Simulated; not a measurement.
# ZrSbH: one candidate of a structure search, part 2 of 3

Where does this trial cell of ZrSbH go when cell and atoms are let free?

DFT PBE, scalar-relativistic, plane waves, PAW. Earlier steps stand in the parts before.

## 3. Rough relaxation on the coarse mesh

input.yaml reads:

```yaml
crystal:
  lattice:
    - [4.2793301, 0.0, 0.0]
    - [0.0, 4.2793301, 0.0]
    - [0.0, 0.0, 8.5586602]
  atoms:
    - { symbol: Zr, position: [0.0, 0.0, 0.0] }
    - { symbol: Zr, position: [0.0, 0.0, 0.5] }
    - { symbol: Sb, position: [0.5, 0.0, 0.5] }
    - { symbol: Sb, position: [0.0, 0.5, 0.0] }
    - { symbol: H, position: [0.0, 0.0, 0.25] }
    - { symbol: H, position: [0.0, 0.0, 0.75] }
basis:
  ecutwfc: 420
kpoints:
  mp_grid: { grid: [4, 4, 2] }
hamiltonian:
  xc: pbe
scf:
  occupations: { method: gaussian, width: 0.1 }
  lower_state_search: "off"
output:
  forces: true
  stress: true
  eigenvalues: true
relax:
  adjacent_minimum: "off"
  f_tol: 0.04
  max_steps: 70
  cell: { stress_tol: 0.4 }
```

On the command line:

```
$ dft run input.yaml --threads 1 --pin off --max-ram 2048MiB --backend cpu --events-out ev --progress --plain --runs-dir out
```

What it wrote:

```text
Warning: RAYON_NUM_THREADS=1 ignored (pool sized by the plan → 1); use --threads N
Engine: dft, aarch64-unknown-linux-gnu
Pseudopotentials: kind: paw
Pseudopotential: Zr, paw, valence charge 12, recommended cutoff 420 eV (normal), Zr.paw
Pseudopotential: Sb, paw, valence charge 15, recommended cutoff 420 eV (normal), Sb.paw
Pseudopotential: H, paw, valence charge 1, recommended cutoff 420 eV (normal), H.paw
Functional definition: PBE
  parameter kappa = 0.804
  parameter beta = 0.06672455060314922
  exchange = pbe_x(kappa = kappa, mu = beta*pi^2/3)
  correlation = pbe_c(beta = beta)
Crystal: 6 atoms, lattice volume = 156.732 Å³
Basis set: ecut = 420 eV, 3061 PW (Γ), exchange–correlation on 60×60×120 points (8 copies of the dense FFT grid, shifted against one another)
Bands: 34, of which v1, the nominal top of the filled ones, is band 28 counted from 1 (27 counted from 0)
Symmetry: 16 space group operations
Space group: P42/mmc (ITA 131), of the structure as read, at distance tolerance 5.4e-5 Å
k-points: 12 of 32
Non-local potential: Zr, projectors of the file, l = 0: 3, l = 1: 2, l = 2: 2, l = 3: 2
Non-local potential: Sb, projectors of the file, l = 0: 2, l = 1: 2, l = 2: 2, l = 3: 2
Non-local potential: H, projectors of the file, l = 0: 2, l = 1: 1
PAW form: soft (Blöchl's): semilocal exchange-correlation on the pseudo side does not see the compensation charge
PAW one-centre angular grid: Zr, 590 points (default); XC on 64 Gauss nodes
PAW one-centre angular grid: Sb, 590 points (default); XC on 64 Gauss nodes
PAW one-centre angular grid: H, 110 points (default); XC on 64 Gauss nodes
Initial density: superposition of atomic densities (neutral atoms: chi_scale 0, normalization atom), corrected by the library's trained network
Initial wavefunctions: pseudopotential atomic-orbital guess
Functional: x = pbe(κ = 0.804, μ = 0.2195149727645171), c = pbe(β = 0.06672455060314922)
SCF iter   1: F=—  HF=-21350.633012 eV  |F-HF|=—  |Δ(HF+E_count)|=         —  Δρ=1.23e-2  dr2=2.62e-1  ethr=1.77e-3  ⟨swp⟩=6.2  Hψ=1682  notcnv=0
preconditioner: auto → LDOS  [metal: Δε(μ)=0.039 eV  Ē_g=4.954 eV  σ=0.100 eV  W_gap=0.21  n_scr=38 (ndim 8)  ℏωp=13.3 eV  f_vac=0.129  D(μ)=7.90/eV (n_scr^D=60)  β→1.0]
SCF iter   2: F=—  HF=-21350.560138 eV  |F-HF|=—  |Δ(HF+E_count)|=   7.29e-2  Δρ=5.38e-3  dr2=5.21e-2  ethr=4.68e-4  ⟨swp⟩=2.2  Hψ=837  notcnv=0  defer=5
SCF iter   3: F=—  HF=-21350.550379 eV  |F-HF|=—  |Δ(HF+E_count)|=   9.76e-3  Δρ=1.90e-3  dr2=7.85e-3  ethr=9.31e-5  ⟨swp⟩=2.2  Hψ=765  notcnv=0  defer=5
SCF iter   4: F=—  HF=-21350.549435 eV  |F-HF|=—  |Δ(HF+E_count)|=   9.44e-4  Δρ=4.73e-4  dr2=5.54e-4  ethr=1.40e-5  ⟨swp⟩=2.0  Hψ=507  notcnv=0  defer=5
SCF iter   5: F=—  HF=-21350.549582 eV  |F-HF|=—  |Δ(HF+E_count)|=   1.47e-4  Δρ=2.30e-4  dr2=1.29e-4  ethr=9.89e-7  ⟨swp⟩=2.2  Hψ=550  notcnv=0  defer=5
SCF iter   6: F=—  HF=-21350.549587 eV  |F-HF|=—  |Δ(HF+E_count)|=   4.66e-6  Δρ=7.95e-5  dr2=1.71e-5  ethr=2.30e-7  ⟨swp⟩=2.0  Hψ=494  notcnv=0  defer=5
SCF iter   7: F=—  HF=-21350.549589 eV  |F-HF|=—  |Δ(HF+E_count)|=   2.55e-6  Δρ=2.46e-5  dr2=1.68e-6  ethr=3.05e-8  ⟨swp⟩=2.2  Hψ=563  notcnv=0  defer=5
SCF iter   8: F=—  HF=-21350.549589 eV  |F-HF|=—  |Δ(HF+E_count)|=   9.47e-8  Δρ=8.59e-6  dr2=1.11e-7  ethr=2.99e-9  ⟨swp⟩=2.0  Hψ=698  notcnv=0  defer=5
SCF iter   9: F=-21350.549589 eV  HF=-21350.549589 eV  |F-HF|=4.13e-9  |Δ(HF+E_count)|=  1.82e-10  Δρ=1.44e-6  dr2=3.01e-9  ethr=1.79e-10  ⟨swp⟩=6.6  Hψ=1459  notcnv=0
SCF 1 converged in 9 iterations: F = -21350.549589 eV  dr2 = 3.01e-9
relax step   1: F+E_penalty+E_count = -21350.54958934 eV  Δ(F+E_penalty+E_count) = +0.000e0 eV  max|allowed force component| = 6.325e-20 eV/Å  Δτ_max = 0.0000 Å  P = +43.430 GPa  Ω = 156.732 Å³  (9 SCF iters, dr2 threshold 1.00e-7 eV, accepted)
Crystal: 6 atoms, lattice volume = 171.486 Å³
Basis set: ecut = 420 eV, 3349 PW (Γ), exchange–correlation on 60×60×120 points (8 copies of the dense FFT grid, shifted against one another)
Initial density: handed on by an earlier stage of this run
Initial wavefunctions: those handed on with the density
iter 1 solved again at ethr=1.14e-3 eV; its pass at ethr=3.10e-3 eV (dr2=6.40e-1 eV) is discarded
SCF iter   1: F=—  HF=-21356.084493 eV  |F-HF|=—  |Δ(HF+E_count)|=         —  Δρ=1.28e-2  dr2=6.37e-1  ethr=1.14e-3  ⟨swp⟩=1.0  Hψ=2364  notcnv=0
preconditioner: auto → LDOS  [insulator: Δε(μ)=0.218 eV  Ē_g=4.932 eV  σ=0.100 eV  W_gap=0.57  n_scr=38 (ndim 8)  ℏωp=12.7 eV  f_vac=0.154  D(μ)=7.74/eV (n_scr^D=58)  ε∞_Penn≈7.6  β→1.0]
SCF iter   2: F=—  HF=-21356.000601 eV  |F-HF|=—  |Δ(HF+E_count)|=   8.39e-2  Δρ=1.22e-2  dr2=3.41e-1  ethr=1.14e-3  ⟨swp⟩=3.9  Hψ=859  notcnv=0
SCF iter   3: F=—  HF=-21355.942430 eV  |F-HF|=—  |Δ(HF+E_count)|=   5.82e-2  Δρ=2.45e-3  dr2=9.15e-3  ethr=6.08e-4  ⟨swp⟩=2.4  Hψ=695  notcnv=0  defer=2
SCF iter   4: F=—  HF=-21355.942364 eV  |F-HF|=—  |Δ(HF+E_count)|=   6.56e-5  Δρ=7.47e-4  dr2=2.00e-3  ethr=1.63e-5  ⟨swp⟩=2.4  Hψ=763  notcnv=0  defer=2
SCF iter   5: F=—  HF=-21355.942861 eV  |F-HF|=—  |Δ(HF+E_count)|=   4.97e-4  Δρ=2.34e-4  dr2=1.42e-4  ethr=3.57e-6  ⟨swp⟩=2.0  Hψ=497  notcnv=0  defer=2
SCF iter   6: F=—  HF=-21355.942956 eV  |F-HF|=—  |Δ(HF+E_count)|=   9.54e-5  Δρ=5.97e-5  dr2=8.28e-6  ethr=2.53e-7  ⟨swp⟩=2.1  Hψ=557  notcnv=0  defer=2
SCF iter   7: F=-21355.942959 eV  HF=-21355.942959 eV  |F-HF|=9.93e-8  |Δ(HF+E_count)|=   2.17e-6  Δρ=1.80e-5  dr2=4.20e-7  ethr=1.07e-9  ⟨swp⟩=5.8  Hψ=2132  notcnv=0
SCF 2 converged in 7 iterations: F = -21355.942959 eV  dr2 = 4.20e-7
relax step   2: F+E_penalty+E_count = -21355.94295854 eV  Δ(F+E_penalty+E_count) = -5.393e0 eV  max|allowed force component| = 6.325e-20 eV/Å  Δτ_max = 0.0000 Å  P = +26.896 GPa  Ω = 171.486 Å³  energy of the carried Pulay correction = -5.976e-3 eV  (7 SCF iters, dr2 threshold 6.00e-7 eV, accepted)
Crystal: 6 atoms, lattice volume = 185.299 Å³
Basis set: ecut = 420 eV, 3621 PW (Γ), exchange–correlation on 60×60×120 points (8 copies of the dense FFT grid, shifted against one another)
iter 1 solved again at ethr=8.12e-4 eV; its pass at ethr=3.10e-3 eV (dr2=4.55e-1 eV) is discarded
SCF iter   1: F=—  HF=-21359.551022 eV  |F-HF|=—  |Δ(HF+E_count)|=         —  Δρ=1.03e-2  dr2=4.52e-1  ethr=8.12e-4  ⟨swp⟩=1.0  Hψ=2359  notcnv=0
preconditioner: auto → LDOS  [metal: Δε(μ)=0.044 eV  Ē_g=4.703 eV  σ=0.100 eV  W_gap=0.24  n_scr=36 (ndim 8)  ℏωp=12.2 eV  f_vac=0.160  D(μ)=8.49/eV (n_scr^D=66)  β→1.0]
SCF iter   2: F=—  HF=-21359.477712 eV  |F-HF|=—  |Δ(HF+E_count)|=   7.33e-2  Δρ=7.31e-3  dr2=1.20e-1  ethr=8.07e-4  ⟨swp⟩=2.6  Hψ=611  notcnv=0
SCF iter   3: F=—  HF=-21359.461675 eV  |F-HF|=—  |Δ(HF+E_count)|=   1.60e-2  Δρ=1.91e-3  dr2=9.70e-3  ethr=2.14e-4  ⟨swp⟩=2.2  Hψ=681  notcnv=0  defer=5
SCF iter   4: F=—  HF=-21359.460933 eV  |F-HF|=—  |Δ(HF+E_count)|=   7.43e-4  Δρ=5.92e-4  dr2=1.32e-3  ethr=1.73e-5  ⟨swp⟩=2.4  Hψ=617  notcnv=0  defer=5
SCF iter   5: F=—  HF=-21359.461119 eV  |F-HF|=—  |Δ(HF+E_count)|=   1.86e-4  Δρ=1.31e-4  dr2=5.72e-5  ethr=2.35e-6  ⟨swp⟩=2.0  Hψ=503  notcnv=0  defer=5
SCF iter   6: F=—  HF=-21359.461247 eV  |F-HF|=—  |Δ(HF+E_count)|=   1.28e-4  Δρ=4.03e-5  dr2=4.71e-6  ethr=1.02e-7  ⟨swp⟩=2.0  Hψ=539  notcnv=0  defer=5
SCF iter   7: F=-21359.461249 eV  HF=-21359.461249 eV  |F-HF|=2.14e-8  |Δ(HF+E_count)|=   2.40e-6  Δρ=9.24e-6  dr2=1.48e-7  ethr=1.07e-9  ⟨swp⟩=7.5  Hψ=1860  notcnv=0
SCF 3 converged in 7 iterations: F = -21359.461249 eV  dr2 = 1.48e-7
relax step   3: F+E_penalty+E_count = -21359.46124920 eV  Δ(F+E_penalty+E_count) = -3.518e0 eV  max|allowed force component| = 4.296e-29 eV/Å  Δτ_max = 0.0000 Å  P = +15.524 GPa  Ω = 185.299 Å³  energy of the carried Pulay correction = -1.123e-2 eV  (7 SCF iters, dr2 threshold 6.00e-7 eV, accepted)
[... from here on, the SCF cycles and remarks between the steps are left out ...]
relax step   4: F+E_penalty+E_count = -21361.74028935 eV  Δ(F+E_penalty+E_count) = -2.279e0 eV  max|allowed force component| = 2.711e-20 eV/Å  Δτ_max = 0.0000 Å  P = +9.166 GPa  Ω = 196.691 Å³  energy of the carried Pulay correction = -1.544e-2 eV  (7 SCF iters, dr2 threshold 6.00e-7 eV, accepted)
relax step   5: F+E_penalty+E_count = -21363.35534592 eV  Δ(F+E_penalty+E_count) = -1.615e0 eV  max|allowed force component| = 4.066e-20 eV/Å  Δτ_max = 0.0000 Å  P = +4.931 GPa  Ω = 203.691 Å³  energy of the carried Pulay correction = -1.825e-2 eV  (7 SCF iters, dr2 threshold 6.00e-7 eV, accepted)
relax step   6: F+E_penalty+E_count = -21364.00082196 eV  Δ(F+E_penalty+E_count) = -6.455e-1 eV  max|allowed force component| = 2.033e-20 eV/Å  Δτ_max = 0.0000 Å  P = +1.101 GPa  Ω = 208.365 Å³  energy of the carried Pulay correction = -2.032e-2 eV  (7 SCF iters, dr2 threshold 6.00e-7 eV, accepted)
relax step   7: F+E_penalty+E_count = -21364.01006460 eV  Δ(F+E_penalty+E_count) = -9.243e-3 eV  max|allowed force component| = 1.581e-20 eV/Å  Δτ_max = 0.0000 Å  P = -0.381 GPa  Ω = 214.093 Å³  energy of the carried Pulay correction = -2.202e-2 eV  (6 SCF iters, dr2 threshold 6.00e-7 eV, accepted)
relax step   8: F+E_penalty+E_count = -21364.01401583 eV  Δ(F+E_penalty+E_count) = -3.951e-3 eV  max|allowed force component| = 6.692e-29 eV/Å  Δτ_max = 0.0000 Å  P = -0.011 GPa  Ω = 212.005 Å³  energy of the carried Pulay correction = -2.145e-2 eV  (5 SCF iters, dr2 threshold 6.00e-7 eV, accepted)
relax step   9: F+E_penalty+E_count = -21364.40977055 eV  Δ(F+E_penalty+E_count) = -3.958e-1 eV  max|allowed force component| = 3.162e-20 eV/Å  Δτ_max = 0.0000 Å  P = +2.345 GPa  Ω = 212.005 Å³  stress off target by 3.35e0 GPa  SCF on the basis re-selected at this cell (its energy is not comparable with the rows above)  (7 SCF iters)
relax step  10: F+E_penalty+E_count = -21364.51441476 eV  Δ(F+E_penalty+E_count) = -1.046e-1 eV  max|allowed force component| = 5.195e-20 eV/Å  Δτ_max = 0.0000 Å  P = +0.742 GPa  Ω = 220.445 Å³  energy of the carried Pulay correction = -2.103e-3 eV  (7 SCF iters, dr2 threshold 6.00e-7 eV, accepted)
relax step  11: F+E_penalty+E_count = -21364.52209314 eV  Δ(F+E_penalty+E_count) = -7.678e-3 eV  max|allowed force component| = 2.711e-20 eV/Å  Δτ_max = 0.0000 Å  P = -0.419 GPa  Ω = 228.177 Å³  energy of the carried Pulay correction = -4.425e-3 eV  (7 SCF iters, dr2 threshold 6.00e-7 eV, accepted)
relax step  12: F+E_penalty+E_count = -21364.52806107 eV  Δ(F+E_penalty+E_count) = -5.968e-3 eV  max|allowed force component| = 2.033e-20 eV/Å  Δτ_max = 0.0000 Å  P = -0.011 GPa  Ω = 225.118 Å³  energy of the carried Pulay correction = -3.434e-3 eV  (6 SCF iters, dr2 threshold 6.00e-7 eV, accepted)
Basis set: ecut = 420 eV, 4373 PW (Γ), exchange–correlation on 80×80×100 points (8 copies of the dense FFT grid, shifted against one another)
iter 1 solved again at ethr=6.12e-8 eV; its pass at ethr=3.10e-3 eV (dr2=3.43e-5 eV) is discarded
SCF iter   1: F=—  HF=-21364.529382 eV  |F-HF|=—  |Δ(HF+E_count)|=         —  Δρ=1.34e-4  dr2=3.31e-6  ethr=6.12e-8  ⟨swp⟩=3.8  Hψ=3028  notcnv=0
preconditioner: auto → LDOS  [metal: Δε(μ)=0.080 eV  Ē_g=4.265 eV  σ=0.100 eV  W_gap=0.43  n_scr=36 (ndim 8)  ℏωp=11.1 eV  f_vac=0.220  D(μ)=2.15/eV (n_scr^D=6)  β→1.0]
SCF iter   2: F=—  HF=-21364.531147 eV  |F-HF|=—  |Δ(HF+E_count)|=   1.76e-3  Δρ=9.99e-6  dr2=3.64e-7  ethr=5.91e-9  ⟨swp⟩=2.9  Hψ=601  notcnv=0
SCF iter   3: F=—  HF=-21364.531147 eV  |F-HF|=—  |Δ(HF+E_count)|=   1.61e-8  Δρ=3.35e-6  dr2=4.40e-8  ethr=6.49e-10  ⟨swp⟩=2.0  Hψ=530  notcnv=0
SCF iter   4: F=—  HF=-21364.531147 eV  |F-HF|=—  |Δ(HF+E_count)|=   1.62e-7  Δρ=2.47e-6  dr2=4.84e-8  ethr=7.86e-11  ⟨swp⟩=2.6  Hψ=721  notcnv=0
SCF iter   5: F=-21364.531147 eV  HF=-21364.531147 eV  |F-HF|=2.91e-11  |Δ(HF+E_count)|=   6.26e-9  Δρ=5.56e-7  dr2=1.54e-9  ethr=6.86e-12  ⟨swp⟩=3.8  Hψ=1661  notcnv=0
SCF 13 converged in 5 iterations: F = -21364.531147 eV  dr2 = 1.54e-9
relax step  13: F+E_penalty+E_count = -21364.53114746 eV  Δ(F+E_penalty+E_count) = -3.086e-3 eV  max|allowed force component| = 1.355e-20 eV/Å  Δτ_max = 0.0000 Å  P = -0.019 GPa  Ω = 225.118 Å³  stress off target by 2.24e-2 GPa  SCF on the basis re-selected at this cell (its energy is not comparable with the rows above)  (5 SCF iters)
basis re-selected at this cell: Δ(F+E_penalty+E_count) = -3.086e-3 eV, ΔP = -0.009 GPa vs the last step (what re-selecting the basis moved, of the pressure what is left beyond the Pulay correction that the steps carried, after the strain that the cell walked since its last selection, with what the two solves' SCF thresholds leave and, on support functions, any second-order correction that the steps lacked; it is no measure of the basis error at this ecutwfc). The dense FFT grid was sized anew with the basis: this SCF ran on 40×40×50 points, the steps before it on 36×36×50, so part of this shift can come from that change (see relax.cell in the input reference). This SCF's stress stands 2.24e-2 GPa from its target on what of the cell is left free (relax.cell.stress_tol is 4.00e-1 GPa) and its largest allowed force component is 1.36e-20 eV/Å (relax.f_tol is 4.00e-2 eV/Å): within both
SCF converged after 5 iterations
Free energy (F): -21364.531147 eV
Harris-Foulkes:  -21364.531147 eV  (|F-HF|=2.91e-11)
Internal energy: -21364.520375 eV  (E = F + TS)
E sigma→0 (E₀):  -21364.525761 eV
Entropy (-TS):   -0.010772 eV (-1.795 meV/atom)
Fermi energy:    3.520748 eV
--- Per-component energies (eV) ---
  E_band       = -969.627316
  E_kinetic    = 1102.439792
  E_local      = -7142.363749  (includes V_loc(G=0)·N_el)
  E_nonlocal   = 888.029190
  E_hartree    = 2962.758299
  E_xc         = -612.620232
  E_vxc        = -589.863420  (∫ρ·V_xc dr)
  E_paw        = -15061.090345  (= ΣΔE_a)
  E_vpaw       = -1153.383466  (= ΣTr[D̂ρ^β])
  E_aug_tail   = -0.002605  (compensation charges beyond the density's cutoff)
  E_ewald      = -3501.670726
  E_smearing   = -0.010772  (= −TS)
  E_closure    = -0.000000  (closes the sum)
  Σ components = -21364.531147   (vs F -21364.531147, Δ=0.00e0)
--- Forces (eV/Å), atoms counted from 1 ---
  atom   1  Zr     0.00000000    -0.00000000     0.00000000
  atom   2  Zr     0.00000000     0.00000000     0.00000000
  atom   3  Sb     0.00000000    -0.00000000     0.00000000
  atom   4  Sb    -0.00000000     0.00000000     0.00000000
  atom   5  H      0.00000000     0.00000000     0.00000000
  atom   6  H      0.00000000     0.00000000    -0.00000000
  max |Σ_I F_I| component: 1.17e-29 eV/Å
--- Stress (GPa, compression-positive) ---
       -0.017462       0.000000       0.000000
        0.000000      -0.017462       0.000000
        0.000000       0.000000      -0.022419
  P = ⅓ Tr σ = -0.0191 GPa (-0.191 kbar)
--- Band table (eV; the first three rows and the last of 12) ---
  k-point 0: bands = ["-46.3745", "-46.3640", "-24.7349", "-24.7349", "-24.7112", "-24.7112", "-24.6657", "-24.6657", "-24.6429", "-24.6429", "-24.5910", "-24.5910", "-24.5543", "-24.5542", "-24.4548", "-24.2477", "-24.2061", "-24.2061", "-5.2870", "-4.9994", "-2.3235", "0.1986", "2.6748", "2.6748", "3.2815", "3.2815", "3.4780", "3.5590", "3.5590", "3.6248", "3.6630", "3.6709", "3.8587", "4.1436"]
  k-point 1: bands = ["-46.3692", "-46.3692", "-24.7349", "-24.7349", "-24.7112", "-24.7112", "-24.6658", "-24.6658", "-24.6428", "-24.6428", "-24.5910", "-24.5910", "-24.5543", "-24.5543", "-24.3525", "-24.3525", "-24.2062", "-24.2062", "-5.1332", "-5.1332", "-1.2448", "-1.2448", "2.6684", "2.6684", "2.7448", "2.7448", "3.1801", "3.1801", "3.9961", "3.9961", "4.1121", "4.1121", "4.3985", "4.3985"]
  k-point 2: bands = ["-46.3743", "-46.3638", "-24.8014", "-24.7349", "-24.7112", "-24.7112", "-24.6947", "-24.6885", "-24.6657", "-24.6582", "-24.6429", "-24.5910", "-24.5543", "-24.5244", "-24.4439", "-24.2424", "-24.2061", "-24.0345", "-5.1717", "-4.8340", "-2.3687", "0.2966", "1.4281", "2.2422", "2.5437", "2.8937", "2.9361", "3.2983", "3.6012", "3.7019", "3.9567", "4.0507", "4.5259", "5.0093"]
  k-point 11: bands = ["-46.3686", "-46.3686", "-24.8961", "-24.8961", "-24.7163", "-24.7163", "-24.7113", "-24.7113", "-24.7018", "-24.7018", "-24.6686", "-24.6686", "-24.5024", "-24.5024", "-24.3250", "-24.3250", "-23.9181", "-23.9181", "-4.5015", "-4.5015", "-1.3522", "-1.3522", "0.5918", "0.5918", "1.8617", "1.8617", "1.9192", "1.9192", "4.0089", "4.0089", "4.3923", "4.3923", "5.8136", "5.8136"]
--- Relaxed structure (11 steps of the walk, 11 accepted, 2 SCFs on fresh bases) ---
  F+E_penalty+E_count = -21364.53114746 eV   max|allowed force component| = 1.355e-20 eV/Å   (the final SCF, on the basis selected at the relaxed cell)
  cell:  # Å, volume = 225.1177 Å³
    - [5.508381292744133, -9.783114303159534e-33, 0.0]
    - [-6.1144464394747085e-33, 5.508381292744134, 0.0]
    - [0.0, 0.0, 7.419279165563285]
  atoms:
    - { symbol: Zr, position: [-1.7794196009435333e-35, 3.779577427802898e-36, 2.1066984311180846e-35] }
    - { symbol: Zr, position: [4.1052836910546734e-35, 9.394634884652837e-37, 0.49999999999999994] }
    - { symbol: Sb, position: [0.5, -4.686329794041845e-36, 0.49999999999999994] }
    - { symbol: Sb, position: [-4.299307940002428e-35, 0.5, 2.1066984311180846e-35] }
    - { symbol: H, position: [7.877006370957898e-36, -1.8961437982555638e-36, 0.24999999999999997] }
    - { symbol: H, position: [1.0382104338865218e-35, -1.8996632793467536e-36, 0.75] }
```

It took 60 s on 1 thread of Arm Neoverse V2, shared host; peak memory 0.47 GiB.

The steps of the relaxation:

| step | energy from step 1 (eV/cell) | largest force component (eV/Å) | pressure (GPa) | volume (Å³) |
| --- | --- | --- | --- | --- |
| 1 | 0.0000 | 0.0000 | 43.43 | 156.73 |
| 2 | -5.3934 | 0.0000 | 26.90 | 171.49 |
| 3 | -8.9117 | 0.0000 | 15.52 | 185.30 |
| 4 | -11.1907 | 0.0000 | 9.17 | 196.69 |
| 5 | -12.8058 | 0.0000 | 4.93 | 203.69 |
| 6 | -13.4512 | 0.0000 | 1.10 | 208.36 |
| 7 | -13.4605 | 0.0000 | -0.38 | 214.09 |
| 8 | -13.4644 | 0.0000 | -0.01 | 212.00 |
| 9 | -13.8602 | 0.0000 | 2.35 | 212.00 |
| 10 | -13.9648 | 0.0000 | 0.74 | 220.44 |
| 11 | -13.9725 | 0.0000 | -0.42 | 228.18 |
| 12 | -13.9785 | 0.0000 | -0.01 | 225.12 |
| 13 | -13.9816 | 0.0000 | -0.02 | 225.12 |

Step 1 is the start. Steps 9, 13 each repeat the geometry before them on a plane-wave basis chosen anew, so the energy can jump there without any move.

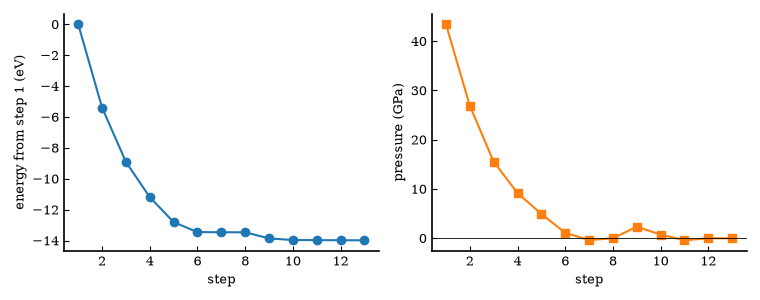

Energy and pressure along the relaxation.

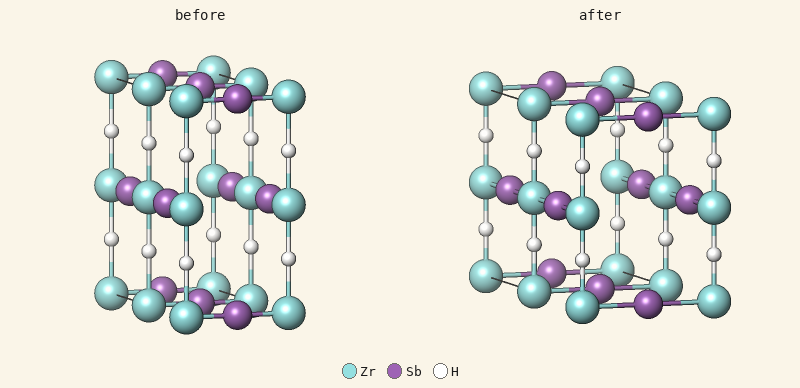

Before and after, at one scale.

|  | before | after | change |
| --- | --- | --- | --- |
| a (Å) | 4.279 | 5.508 | +28.7 % |
| b (Å) | 4.279 | 5.508 | +28.7 % |
| c (Å) | 8.559 | 7.419 | -13.3 % |
| volume (Å³/atom) | 26.12 | 37.52 | +43.6 % |
| shortest distance (Å) | 2.140 | 1.855 | -13.3 % |
| space group (0.01 Å) | P4_2/mmc | P4_2/mmc | same |

Forces and stress were held to the start's 16 operations: a distortion of lower symmetry was not tested.

(Continued in part 3 of 3.)
